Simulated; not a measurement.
# SiC/Be2C/NbB2: a contact from a semiconductor to a metal, part 5 of 5

Is SiC/Be2C/NbB2 a contact for electrons or for holes? The semiconductor is SiC zinc blende(111), undoped, with its far face capped by hydrogen, and the metal is NbB2 AlB2(0001), with Be2C fluorite(111) between them (whole trilayers). After relaxation the nearest pair at the metal is B–C at 1.86 Å, along the normal. The common net has a side of 3.097 Å, which strains the semiconductor by +0.0 %, the layer between by +1.1 % and the metal by -0.4 %, against typed lattice constants near PBE's. The first steps treat the bulk crystals alone.

PBE DFT, plane waves, PAW files (the session's first sound run).

So far. Step 6 (T(E) from the semiconductor into the metal, atomic …): The semiconductor's channels close between -1.00 and +0.40 eV. In the worse lead the potential repeats within 18 meV, which the program lets pass. At one or more of this run's solves the program warned of density in the dipole ramp over its bound, where dipole, forces and levels can be off. Step 7 (The contact's transmission, atomic planes in the …): The semiconductor's channels close between -1.00 and +0.45 eV.

## 9. The first cell with another functional

This step: LDA DFT, plane waves, PAW files; ballistic transmission by layer matching between semi-infinite leads.

System of this step: SiC/Be2C/NbB2. The cell holds 39 atoms: 9 C, 7 Si, 4 Be, 12 B, 6 Nb and 1 H. Its edges and angles: a = 3.097 Å, b = 3.097 Å, c = 56.849 Å, α = 90.0°, β = 90.0°, γ = 120.0°. Regions: left electrode, 14 atoms (7 C and 7 Si); barrier, 6 atoms (4 Be and 2 C); right electrode, 18 atoms (12 B and 6 Nb). Vacuum lies along c.

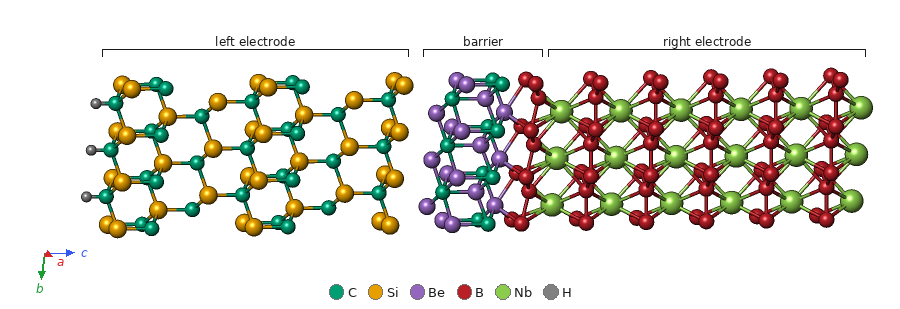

The cell of this step (carbon teal, silicon orange, beryllium purple, boron red, niobium green, hydrogen grey). Bonds to atoms that aren't drawn are left out. 1×3×1 cells are drawn. Some periodic images of atoms are drawn too.

The first cell is run again with another functional of like gap, which tests the alignment more than the gap.

input.yaml reads:

```yaml
crystal:
  lattice:
    - [3.097, 0.0, 0.0]
    - [-1.5485, 2.6820806755, 0.0]
    - [0.0, 0.0, 56.8491921119]
  atoms:
    - { symbol: C, position: [0.66666667, 0.33333333, 0.1424822359] }
    - { symbol: Si, position: [0.0, 0.0, 0.1536012916] }
    - { symbol: C, position: [0.0, 0.0, 0.1869625941] }
    - { symbol: Si, position: [0.33333333, 0.66666667, 0.1980816498] }
    - { symbol: C, position: [0.33333333, 0.66666667, 0.2314429524] }
    - { symbol: Si, position: [0.66666667, 0.33333333, 0.2425620081] }
    - { symbol: C, position: [0.66666667, 0.33333333, 0.2759233106] }
    - { symbol: Si, position: [0.0, 0.0, 0.2870423663] }
    - { symbol: C, position: [0.0, 0.0, 0.3204036688] }
    - { symbol: Si, position: [0.33333333, 0.66666667, 0.3315227246] }
    - { symbol: C, position: [0.33333333, 0.66666667, 0.3648840271] }
    - { symbol: Si, position: [0.66666667, 0.33333333, 0.3760030828] }
    - { symbol: C, position: [0.66666667, 0.33333333, 0.4094920776] }
    - { symbol: Si, position: [0.0, 0.0, 0.4202680734] }
    - { symbol: Be, position: [0.33333333, 0.66666667, 0.4612124358] }
    - { symbol: C, position: [0.66666667, 0.33333333, 0.4719566066] }
    - { symbol: Be, position: [0.0, 0.0, 0.4812982173] }
    - { symbol: Be, position: [0.66666667, 0.33333333, 0.5044648229] }
    - { symbol: C, position: [0.0, 0.0, 0.5162337993] }
    - { symbol: Be, position: [0.33333333, 0.66666667, 0.5276389788] }
    - { symbol: B, position: [0.66666667, 0.33333333, 0.5564748977] }
    - { symbol: B, position: [0.0, 0.0, 0.5489021473] }
    - { symbol: Nb, position: [0.33333333, 0.66666667, 0.5835313441] }
    - { symbol: B, position: [0.66666667, 0.33333333, 0.6123565594] }
    - { symbol: B, position: [0.0, 0.0, 0.6123565594] }
    - { symbol: Nb, position: [0.33333333, 0.66666667, 0.641746631] }
    - { symbol: B, position: [0.66666667, 0.33333333, 0.6711367025] }
    - { symbol: B, position: [0.0, 0.0, 0.6711367025] }
    - { symbol: Nb, position: [0.33333333, 0.66666667, 0.7005267741] }
    - { symbol: B, position: [0.66666667, 0.33333333, 0.7299168457] }
    - { symbol: B, position: [0.0, 0.0, 0.7299168457] }
    - { symbol: Nb, position: [0.33333333, 0.66666667, 0.7593069173] }
    - { symbol: B, position: [0.66666667, 0.33333333, 0.7886969888] }
    - { symbol: B, position: [0.0, 0.0, 0.7886969888] }
    - { symbol: Nb, position: [0.33333333, 0.66666667, 0.8180870604] }
    - { symbol: B, position: [0.66666667, 0.33333333, 0.847477132] }
    - { symbol: B, position: [0.0, 0.0, 0.847477132] }
    - { symbol: Nb, position: [0.33333333, 0.66666667, 0.8768672036] }
    - { symbol: H, position: [0.66666667, 0.33333333, 0.1231327964] }
kpoints:
  mp_grid: { grid: [12, 12, 1] }
scf:
  occupations: { method: fermi_dirac, width: 0.1 }
  max_iter: 150
hamiltonian:
  xc: lda
efield:
  axis: 3
  dipole_correction: true
output:
  transmission:
    kmesh: [18, 18]
    e_range: [-2.5, 2.5]
    de: 0.05
    leads: [[5, 7], [29, 32]]
  dos: { projected: true, e_range: [-6, 5], de: 0.05 }
  write_potential: true
  write_density: true
  volumetric_format: npy
```

On the command line:

```
> dft run input.yaml --threads 4 --pin off --max-ram 16384MiB --backend cpu --events-out ev --progress --plain --runs-dir out
```

Numbers of over 12 decimals in the logs are rounded to 6 here.

Output:

```text
[...]
Crystal: 39 atoms, lattice volume = 472.212 Å³
Basis set: ecut = 420 eV, 9189 PW (Γ)
Bands: 133, of which v1, the nominal top of the filled ones, is band 94 counted from 1 (93 counted from 0)
Symmetry: 6 space group operations
[...]
k-points: 19 of 144 (time reversal used)
[...]
SCF iter   1: F=—  HF=-35282.433727 eV  |F-HF|=—  |Δ(HF+E_count)|=         —  Δρ=8.35e-3  dr2=3.22e1  ethr=1.77e-3  p=-0.154 e·Å  D=-5.90e-2 V/Å  ΔV_dip=3.35 eV  dr2_dipole=2.63e1  V_vac-E_F(+/−)=5.19/1.82 eV  ⟨swp⟩=11.5  Hψ=16117  notcnv=0  defer=138
[...]
SCF iter  14: F=-35282.127350 eV  HF=-35282.127350 eV  |F-HF|=1.09e-8  |Δ(HF+E_count)|=   3.35e-8  Δρ=1.11e-6  dr2=1.18e-8  ethr=5.35e-11  p=-0.067 e·Å  D=-2.56e-2 V/Å  ΔV_dip=1.46 eV  dr2_dipole=3.22e-9  V_vac-E_F(+/−)=4.84/3.41 eV  ⟨swp⟩=18.7  Hψ=12445  notcnv=0
[...]
SCF 1 converged in 14 iterations: F = -35282.127350 eV  dr2 = 1.18e-8
[...]
transmission: 178 of 1776 steps passed
transmission: 358 of 1776 steps passed
[...]
transmission: 1776 of 1776 steps passed
[...]
SCF converged after 14 iterations
Free energy (F): -35282.127350 eV
[...]
Internal energy: -35281.870157 eV  (E = F + TS)
E sigma→0 (E₀):  -35281.998753 eV
Entropy (-TS):   -0.257193 eV (-6.595 meV/atom)
Fermi energy:    9.338520 eV
Dipole field:    D = -0.025649 V/Å  (p = -0.066933 e·Å, saw-weighted, corrected)
Work function:   Φ+ = 4.8391 eV (in doubt: plateau slope 1.6e-1 eV/Å)   Φ− = 3.4052 eV
[...]
--- Band table (eV; the first three rows and the last of 19) ---
  k-point 0: bands = [... 90 lower, 8.5703, 8.6636, 8.6636, 8.8674, 8.8674, 8.9341, 9.0788, 9.3864, ... 35 higher]
  k-point 1: bands = [... 90 lower, 8.5303, 8.6279, 8.8034, 9.0808, 9.1560, 9.1606, 9.2078, 9.5062, ... 35 higher]
  k-point 2: bands = [... 90 lower, 8.7914, 8.8093, 8.9854, 9.1137, 9.2947, 9.4658, 9.4711, 9.6052, ... 35 higher]
  k-point 18: bands = [... 90 lower, 8.6813, 9.1402, 9.4877, 9.7245, 9.9993, 10.4812, 10.5424, 10.5648, ... 35 higher]
--- Transmission ---
  basis      : 73 plane waves across, 48 finite elements along
  points     : 37, standing for a mesh of 18 x 18
[...]
channels       : 0.000000e0 a spin
[...]
slowest decay  : 0.1564 /Å at (0.5000, 0.0000)
[...]
channels       : 1.330247e0 a spin
[...]
slowest decay  : 0.0426 /Å at (0.3333, 0.3333)
  junction   : crystal 0 to crystal 1, 16.95 to 39.56 Å
    transmission   : 0.000000e0 a spin
[...]
```

Wall time 2.4 min (4 threads of Arm Neoverse V2, shared host); peak memory 2.4 GiB; 9.4 min of CPU time.

This step gave:

```yaml
free_energy: -35282.1273 eV
fermi_energy: 9.339 eV
potential_step_in_the_lower_lead: 13.7 meV
potential_step_in_the_upper_lead: 18.1 meV
```

One spin. The transmission, zone mean by energy, zero at the Fermi level:

| energy (eV) | transmission, zone mean |
| --- | --- |
| -2.5000 | 0.194 |
| -2.2500 | 0.0626 |
| -2.1000 | 0.0704 |
| -2.0000 | 0.0281 |
| -1.7500 | 0.0157 |
| -1.5000 | 0.0213 |
| -1.2500 | 0.00339 |
| -1.2000 | 0.0208 |
| -1.0000 | 0.00107 |
| -0.7500 | 0 |
| -0.5000 | 0 |
| -0.2500 | 0 |
| 0.0000 | 0 |
| 0.2500 | 0 |
| 0.5000 | 3.4e-5 |
| 0.7500 | 2.8e-4 |
| 1.0000 | 8.7e-4 |
| 1.2500 | 0.00171 |
| 1.5000 | 0.00297 |
| 1.7500 | 0.00317 |
| 2.0000 | 0.00934 |
| 2.2500 | 0.0583 |
| 2.5000 | 0.148 |

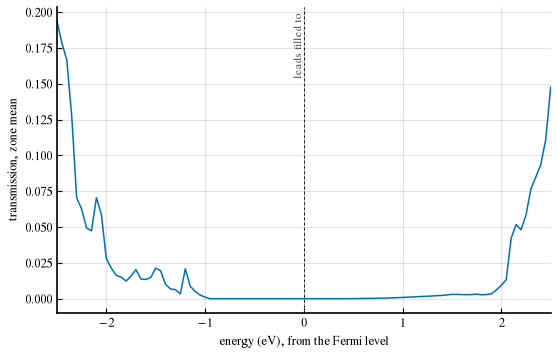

Transmission, zone mean, plotted against energy.

One spin. Table of open channels, zone mean by energy, zero at the Fermi level:

| energy (eV) | lower lead | upper lead |
| --- | --- | --- |
| -2.5000 | 1.52 | 0.583 |
| -2.2500 | 1.39 | 0.343 |
| -2.0000 | 1.05 | 0.231 |
| -1.7500 | 0.731 | 0.188 |
| -1.5000 | 0.472 | 0.380 |
| -1.2500 | 0.287 | 0.528 |
| -1.0000 | 0.0648 | 0.756 |
| -0.7500 | 0 | 0.904 |
| -0.5000 | 0 | 0.997 |
| -0.2500 | 0 | 1.13 |
| 0.0000 | 0 | 1.33 |
| 0.2500 | 0 | 1.58 |
| 0.5000 | 0.0278 | 1.77 |
| 0.7500 | 0.0648 | 2.00 |
| 1.0000 | 0.139 | 2.02 |
| 1.2500 | 0.176 | 1.85 |
| 1.5000 | 0.306 | 1.85 |
| 1.7500 | 0.343 | 1.80 |
| 2.0000 | 0.472 | 1.64 |
| 2.2500 | 0.528 | 1.90 |
| 2.5000 | 0.602 | 2.06 |

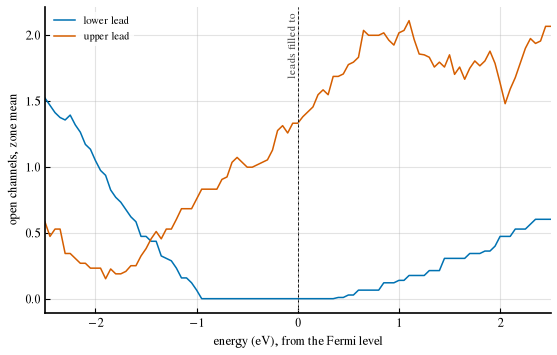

Open channels, zone mean against energy.

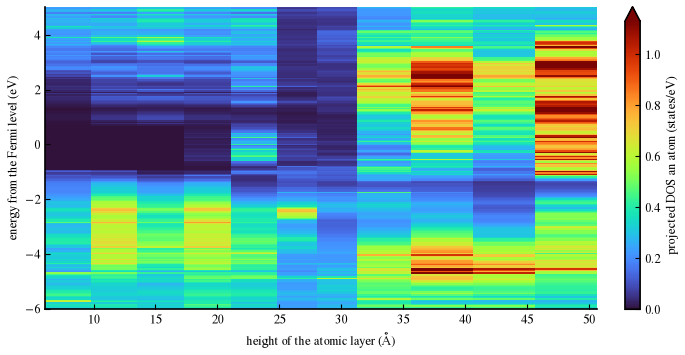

Projected DOS an atom over height of the atomic layer and energy from the Fermi level. Layers: H C Si C Si C Si C Si C Si C Si C Si Be C Be Be C Be B2 Nb B2 Nb B2 Nb B2 Nb B2 Nb B2 Nb; projections on atoms miss part of the total, and the computed bands can run out at the top of the range; a column is the mean of 3 neighbouring layers, the last of those left over.

The semiconductor's channels close between -1.00 and +0.40 eV. In the worse lead the potential repeats within 18 meV, which the program lets pass. At one or more of this run's solves the program warned of density in the dipole ramp over its bound, where dipole, forces and levels can be off.

## 10. Results

| Quantity | Value |
| --- | --- |
| valence edge of the semiconductor lead against the Fermi level, 6 planes | -1.00 eV |
| conduction edge of the semiconductor lead against the Fermi level, 6 planes | +0.40 eV |
| valence edge of the semiconductor lead against the Fermi level, 9 planes | -1.00 eV |
| conduction edge of the semiconductor lead against the Fermi level, 9 planes | +0.40 eV |
| valence edge of the semiconductor lead against the Fermi level, 12 planes | -1.00 eV |
| conduction edge of the semiconductor lead against the Fermi level, 12 planes | +0.45 eV |
| valence edge of the semiconductor lead against the Fermi level, LDA | -1.00 eV |
| conduction edge of the semiconductor lead against the Fermi level, LDA | +0.40 eV |

What this shows: The metal's Fermi level lies in the gap of the semiconductor, 0.40 eV under the first conduction channel and 1.00 eV over the last valence one, as read in the lead, away from the contact; bands can bend on the way there. The edges are read from the typed mesh and energy grid, to 0.05 eV at best. Adding 6 atomic planes to the layer under the metal moves the conduction edge by +0.05 eV, about one grid step or less. LDA moves the edges to -1.00 and +0.40 eV, 1.40 eV apart on the grid against 1.40 eV. The semiconductor is undoped and only a few nanometres thick, with its far face capped by hydrogen. A semilocal functional narrows gaps, and the two barriers add up to the gap, so their sum is too small. No spin-orbit coupling, phonons, disorder or image charges enter; the interfaces are ordered, one cell wide and lattice-matched by strain. Semilocal gaps are too small, which can bring a band edge of the barrier nearer to the Fermi level than it is.

[Logs are printed without paths, hosts, clocks, repeated set-up lines and the standing remarks that a program may print on its own settings, such as how far it seeks lower states.]

[Hosts, paths, dates, database ids (printed as entryN), source tags and the programs' standing remarks are cut or masked in the printed files.]
